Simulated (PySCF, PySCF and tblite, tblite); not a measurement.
# C6H8O3: a path driven as rotation about a bond, and NMR exchange, part 2 of 2

PySCF and tblite. Atoms count from 0. Earlier steps stand in the parts before.

### 7 Shieldings, saddle of leg 1: PBE0/pcSseg-1 in cyclohexane

What the job is given:

```
{"job": {"kind": "nmr", "xc": "PBE0", "basis": "pcSseg-1", "solvent": "cyclohexane", "pop": false}, "charge": 0, "multiplicity": 1}
C     -2.402621     1.003218     0.791623
C     -2.033369     0.539739    -0.386879
C     -1.397391    -0.779692    -0.577724
O     -2.270973    -1.740363    -0.935226
C     -0.083565    -1.011505    -0.419681
C      0.877861     0.029878    -0.083487
O      0.659240     1.212222     0.033106
O      2.109913    -0.504292     0.074534
C      3.141073     0.414046     0.394438
H     -2.227472     0.449989     1.698858
H     -2.878608     1.962229     0.895026
H     -2.216379     1.095484    -1.296084
H     -1.818909    -2.587213    -1.055400
H      0.329470    -2.001238    -0.557309
H      3.234338     1.169208    -0.389298
H      2.922438     0.917635     1.338806
H      4.054954    -0.169345     0.474698
```

Standard output:

```text
coarse grid: 14736 points
cycle   1  E = -458.2524375273  dE =  1.560e+00  |g| = 1.015e+00  |ddm| = 3.779e+00
cycle   2  E = -457.9246687342  dE =  3.278e-01  |g| = 1.677e+00  |ddm| = 2.005e+00
cycle   3  E = -458.4282016209  dE = -5.035e-01  |g| = 2.819e-01  |ddm| = 1.435e+00
cycle   4  E = -458.4425054753  dE = -1.430e-02  |g| = 8.990e-02  |ddm| = 2.372e-01
cycle   5  E = -458.4437357184  dE = -1.230e-03  |g| = 2.882e-02  |ddm| = 6.603e-02
cycle   6  E = -458.4439147893  dE = -1.791e-04  |g| = 6.193e-03  |ddm| = 2.661e-02
cycle   7  E = -458.4439219168  dE = -7.127e-06  |g| = 2.757e-03  |ddm| = 5.659e-03
final grid: 143848 points
cycle   8  E = -458.5281899003  dE = -2.390e-05  |g| = 1.459e-02  |ddm| = 3.047e-02
cycle   9  E = -458.5281289091  dE =  6.099e-05  |g| = 2.314e-02  |ddm| = 2.456e-02
cycle  10  E = -458.5282300137  dE = -1.011e-04  |g| = 2.110e-03  |ddm| = 1.576e-02
cycle  11  E = -458.5282308810  dE = -8.673e-07  |g| = 4.716e-04  |ddm| = 1.533e-03
cycle  12  E = -458.5282309152  dE = -3.421e-08  |g| = 1.817e-04  |ddm| = 4.084e-04
cycle  13  E = -458.5282309214  dE = -6.151e-09  |g| = 4.441e-05  |ddm| = 1.436e-04
cycle  14  E = -458.5282309218  dE = -4.258e-10  |g| = 1.454e-05  |ddm| = 4.286e-05
converged SCF energy = -458.5282309218

GIAO shielding tensors (ppm)
atom      isotropic    diamagn.    paramagn.     s11        s22        s33       span
  0 C       55.246     253.784    -198.538    -59.473     57.530    167.680    227.153
  1 C       47.076     255.486    -208.410    -72.479     64.406    149.302    221.781
  2 C        6.649     257.206    -250.558   -108.318     18.689    109.575    217.893
  3 O      177.839     387.807    -209.968     94.623    207.527    231.366    136.743
  4 C       88.975     259.450    -170.476     16.947    118.950    131.027    114.080
  5 C       12.679     253.362    -240.683    -81.143     45.655     73.524    154.667
  6 O      -72.470     408.120    -480.590   -342.891   -199.536    325.018    667.909
  7 O      147.072     402.090    -255.018    -26.063    215.108    252.170    278.234
  8 C      133.890     243.390    -109.500    104.476    119.405    177.789     73.313
  9 H       25.985      31.667      -5.682     21.741     26.051     30.162      8.421
 10 H       25.777      28.708      -2.931     22.761     25.758     28.812      6.050
 11 H       24.936      29.806      -4.870     23.638     24.851     26.320      2.682
 12 H       26.142      31.971      -5.829     20.091     24.430     33.903     13.812
 13 H       26.522      34.561      -8.039     23.354     25.489     30.724      7.370
 14 H       27.819      28.673      -0.853     24.069     25.730     33.658      9.588
 15 H       27.855      29.184      -1.328     24.035     25.899     33.632      9.597
 16 H       27.995      27.440       0.555     24.259     26.376     33.350      9.091
```

It took 14 s on 1 thread of AMD EPYC 9R45, shared host; peak memory 0.98 GiB.

In short: HOMO -7.19 eV, LUMO -0.82 eV; dipole 2.21 D.

### 8 Shieldings, end: PBE0/pcSseg-1 in cyclohexane

What the job is given:

```
{"job": {"kind": "nmr", "xc": "PBE0", "basis": "pcSseg-1", "solvent": "cyclohexane", "pop": false}, "charge": 0, "multiplicity": 1}
C     -2.211725     1.382691     0.462112
C     -2.432389     0.236168    -0.170178
C     -1.465561    -0.766941    -0.591988
O     -2.111669    -1.782554    -1.214949
C     -0.117549    -0.836102    -0.465749
C      0.854808     0.059847     0.134352
O      0.693618     1.126192     0.682129
O      2.087616    -0.486968    -0.001651
C      3.158097     0.269534     0.535562
H     -1.225432     1.702551     0.744231
H     -3.034993     2.030945     0.712006
H     -3.441213    -0.053613    -0.439495
H     -1.491374    -2.464167    -1.506084
H      0.364719    -1.716332    -0.878757
H      3.217388     1.244944     0.047397
H      3.015057     0.424230     1.607396
H      4.061202    -0.306207     0.349931
```

Standard output:

```text
coarse grid: 14736 points
cycle   1  E = -458.2649402757  dE =  1.554e+00  |g| = 9.996e-01  |ddm| = 3.851e+00
cycle   2  E = -457.9558574126  dE =  3.091e-01  |g| = 1.639e+00  |ddm| = 2.154e+00
cycle   3  E = -458.4342273415  dE = -4.784e-01  |g| = 2.706e-01  |ddm| = 1.557e+00
cycle   4  E = -458.4475672344  dE = -1.334e-02  |g| = 8.709e-02  |ddm| = 2.423e-01
cycle   5  E = -458.4487466350  dE = -1.179e-03  |g| = 2.692e-02  |ddm| = 6.602e-02
cycle   6  E = -458.4489025925  dE = -1.560e-04  |g| = 5.324e-03  |ddm| = 2.492e-02
cycle   7  E = -458.4489077671  dE = -5.175e-06  |g| = 2.144e-03  |ddm| = 5.023e-03
final grid: 143848 points
cycle   8  E = -458.5331900315  dE = -2.153e-05  |g| = 1.458e-02  |ddm| = 3.611e-02
cycle   9  E = -458.5331310608  dE =  5.897e-05  |g| = 2.310e-02  |ddm| = 2.570e-02
cycle  10  E = -458.5332288246  dE = -9.776e-05  |g| = 2.094e-03  |ddm| = 1.683e-02
cycle  11  E = -458.5332296765  dE = -8.519e-07  |g| = 4.633e-04  |ddm| = 1.650e-03
cycle  12  E = -458.5332297116  dE = -3.507e-08  |g| = 1.681e-04  |ddm| = 4.207e-04
cycle  13  E = -458.5332297170  dE = -5.349e-09  |g| = 4.198e-05  |ddm| = 1.439e-04
cycle  14  E = -458.5332297173  dE = -3.840e-10  |g| = 1.347e-05  |ddm| = 4.690e-05
converged SCF energy = -458.5332297173

GIAO shielding tensors (ppm)
atom      isotropic    diamagn.    paramagn.     s11        s22        s33       span
  0 C       42.651     258.494    -215.842    -82.594     36.039    174.510    257.104
  1 C       50.802     253.793    -202.992    -57.590     64.690    145.305    202.895
  2 C       13.808     254.528    -240.720    -91.270     21.713    110.982    202.253
  3 O      175.299     389.534    -214.235    110.199    184.242    231.456    121.257
  4 C       87.955     259.286    -171.331     19.727    120.368    123.770    104.042
  5 C       12.958     252.550    -239.592    -80.924     45.056     74.742    155.666
  6 O      -61.642     406.563    -468.205   -292.566   -192.708    300.347    592.913
  7 O      143.649     401.985    -258.336    -26.770    207.128    250.587    277.357
  8 C      133.487     242.878    -109.390    104.331    118.711    177.420     73.089
  9 H       22.666      33.520     -10.854     18.661     22.968     26.368      7.707
 10 H       25.089      27.850      -2.761     22.370     24.867     28.029      5.659
 11 H       25.217      28.186      -2.969     22.586     24.241     28.824      6.238
 12 H       26.485      32.731      -6.246     20.402     25.355     33.698     13.297
 13 H       26.438      34.816      -8.379     21.972     25.148     32.193     10.221
 14 H       27.767      28.576      -0.809     24.080     25.638     33.584      9.503
 15 H       27.750      28.598      -0.847     24.072     25.642     33.537      9.465
 16 H       27.927      27.230       0.697     24.139     26.374     33.267      9.128
```

It took 14 s on 1 thread of AMD EPYC 9R45, shared host; peak memory 1 GiB.

This run: HOMO -6.90 eV, LUMO -1.66 eV; dipole 1.93 D.

### 9 Barriers, rates and exchange

What the job is given:

```
{"job": {"smiles": "C=CC(O)=CC(=O)OC", "charge": 0, "mult": 1, "motion": "rotation", "what": "diene or enone", "atoms": [1, 2], "drives": [{"terms": [["t", [0, 1, 2, 3], 0.25], ["t", [0, 1, 2, 4], 0.25], ["t", [11, 1, 2, 3], 0.25], ["t", [11, 1, 2, 4], 0.25]], "by": 180, "n": 12}], "study": "path", "level": {"kind": "nmr", "xc": "PBE0", "basis": "pcSseg-1", "solvent": "cyclohexane"}, "fields": [100, 200, 400], "first": 0, "seed": 589, "kind": "path"}, "charge": 0, "multiplicity": 1}
C     -3.220760     0.844895     0.252082
C     -1.909004     0.642499     0.181899
C     -1.323947    -0.650019    -0.137854
O     -2.212810    -1.640595    -0.362298
C      0.007993    -0.880808    -0.213625
C      1.069760     0.088831     0.003664
O      0.966577     1.260696     0.286535
O      2.272058    -0.510176    -0.157710
C      3.403395     0.323027     0.026286
H     -3.922648     0.047795     0.072225
H     -3.627219     1.812092     0.490884
H     -1.196319     1.432254     0.359915
H     -1.753607    -2.465508    -0.567674
H      0.365974    -1.872845    -0.457402
H      3.385079     1.152065    -0.684794
H      3.413647     0.732745     1.038885
H      4.274834    -0.304918    -0.140930
```

Standard output:

```text
stationary points (kcal/mol above the start)
  n  kind          group   xTB      DFT    lowest mode
  0  minimum      Cs       0.00     0.00      49.9
  1  saddle       C1       4.49     8.03     -91.9
  2  minimum      Cs       3.18     4.95      44.5

GFN2-xTB energies: T/K, barrier G, reaction G (kcal/mol), k forward, k back (1/s)
 150.00     4.19     3.26   4.93e+06   2.76e+11
 200.00     4.26     3.27   1.86e+08   6.98e+11
 250.00     4.34     3.29   1.68e+09   1.25e+12
 298.15     4.43     3.31   7.02e+09   1.86e+12
 350.00     4.54     3.33   2.12e+10   2.55e+12
 400.00     4.66     3.36   4.73e+10   3.22e+12
 500.00     4.93     3.41   1.47e+11   4.55e+12

PBE0/pcSseg-1 + D3(BJ), IEF-PCM cyclohexane energies: T/K, barrier G, reaction G (kcal/mol), k forward, k back (1/s)
 150.00     7.72     5.03       34.8   7.34e+08
 200.00     7.79     5.04   2.55e+04   8.16e+09
 250.00     7.87     5.05   1.36e+06   3.57e+10
 298.15     7.97     5.07    1.8e+07   9.41e+10
 350.00     8.08     5.10   1.32e+08   2.01e+11
 400.00     8.20     5.12   5.54e+08   3.49e+11
 500.00     8.46     5.18   4.17e+09   7.67e+11
```

Barriers by level (kcal/mol; entropies in cal/(mol K)). Zero-point and thermal terms come from xTB in every row. ΔG‡ leaves symmetry out; the rate counts equivalent paths (a factor of 2); effective ΔG‡, where given, is the barrier that would give that rate by Eyring's equation alone:

| level | ΔE‡ | with zero-point | ΔH‡ | ΔS‡ | ΔG‡ (298 K) | ΔE of reaction | k at 298 K (1/s) | effective ΔG‡ |
| --- | --- | --- | --- | --- | --- | --- | --- | --- |
| GFN2-xTB | 4.49 | 4.09 | 3.75 | -2.3 | 4.43 | 3.18 | 7e+09 | 4.02 |
| PBE0/pcSseg-1 + D3(BJ), IEF-PCM cyclohexane | 8.03 | 7.63 | 7.28 | -2.3 | 7.97 | 4.95 | 1.8e+07 | 7.56 |

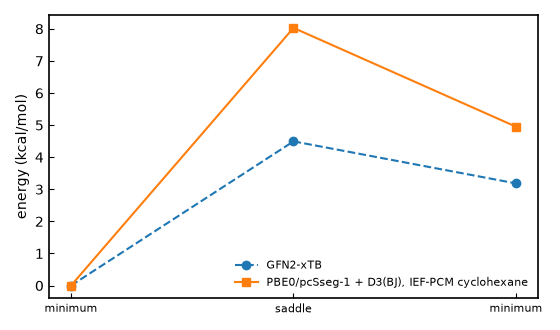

The xTB stationary points, at both levels.

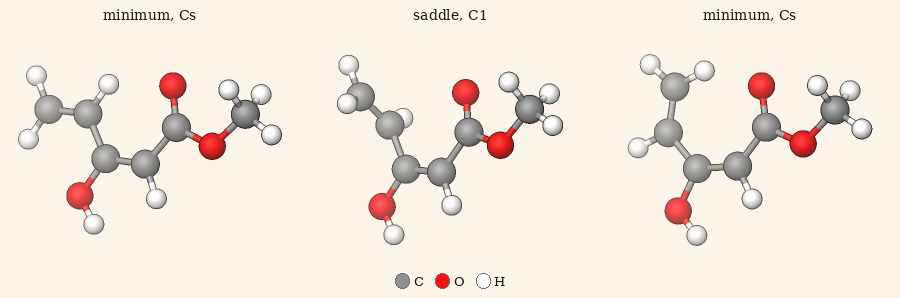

The stationary points in order.

Sites that the driver pairs across this motion, and where their lines would merge (no couplings; faster rotations or exchange between molecules can average them sooner):

| nucleus | sites: shielding (ppm) | proton frequency (MHz) | spread (Hz) | coalescence (K) | lines at 298 K |
| --- | --- | --- | --- | --- | --- |
| $^{17}$O | O3: 198.3; O3 (end): 175.3 | 400 | 1245 | not given | – |
| $^{13}$C | C0: 54.3; C0 (end): 42.7 | 400 | 1167 | not given | – |
| $^{1}$H | H9: 25.16; H9 (end): 22.67 | 400 | 999 | not given | – |
| $^{1}$H | H11: 23.25; H11 (end): 25.22 | 400 | 785 | not given | – |
| $^{1}$H | H10: 25.56; H10 (end): 25.09 | 400 | 188 | not given | – |
| $^{17}$O | O6: -58.8; O6 (end): -61.6 | 400 | 157 | not given | – |
| $^{13}$C | C4: 88.8; C4 (end): 88.0 | 400 | 88 | not given | – |
| $^{13}$C | C2: 14.5; C2 (end): 13.8 | 400 | 67 | not given | – |

A dash: the driver gave no coalescence for this row (it judged the minor form too scarce).

Rows that set an atom against itself at the end compare its shielding in the two forms.

Lines of quadrupolar nuclei are broad, so their coalescence could hardly be seen.

### 10 Summary of results

What follows sums up all 2 parts.

| quantity | value |
| --- | --- |
| barrier (PBE0/pcSseg-1 + D3(BJ), IEF-PCM cyclohexane) | ΔE‡ 8.0, ΔG‡(298 K) 8.0 kcal/mol |
| barrier (GFN2-xTB) | ΔE‡ 4.5 kcal/mol |
| rate at 298 K | 1.8e+07 s⁻¹ |
| end of the path | 5.0 kcal/mol from the start |

The barrier is 8.0 kcal/mol at the DFT level (xTB: 4.5); with thermal terms and the count of paths the DFT value gives a rate of 1.8e+07 s⁻¹ at 298 K. An error of 1.4 kcal/mol changes that rate tenfold.
